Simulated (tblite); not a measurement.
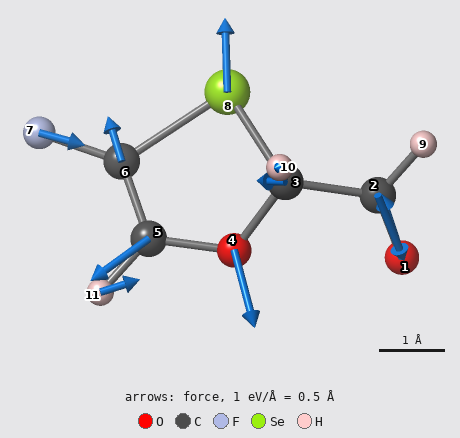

Starting geometry of C4H3FO2Se with the computed forces as blue arrows. A ball-and-stick model, seen face on.

Computed with GFN2-xTB geometry optimisation, gas phase in tblite. 

Q: What follows when this structure is relaxed?

A: It isn't relaxed: the largest force vector, on C2, is 2.72 eV/Å. The final displacements have little in common with the starting forces (cosine between the two patterns 0.13). Over 79 geometry steps the energy falls by 0.781 eV. The largest move after the best rigid fit is that of F7, 1.15 Å. Largest moves by element: F 1.15 Å, O 1.01 Å, Se 0.72 Å, H 0.64 Å, C 0.52 Å. Near-neighbour distances that change, for instance: C3–Se8 1.977 → 2.037 Å, C5–H11 1.119 → 1.076 Å, C6–F7 1.361 → 1.326 Å, O1–C2 1.229 → 1.197 Å. Among the angles between lasting bonds that change: C2–C3–Se8 112.4° → 97.6°, O4–C3–Se8 95.1° → 107.9°, C5–C6–Se8 104.4° → 113.9°. Among other motions, torsion angles change about C3–O4 by about 75°, O4–C5 by about 55°, C3–Se8 by about 50°.

The GFN2-xTB geometry optimisation behind this (11 atoms in its input) took 1.4 s of wall time on one thread of Intel Xeon at 2.5 GHz, with a peak memory of 0.18 GiB. The host was shared with other jobs, which can slow a run.
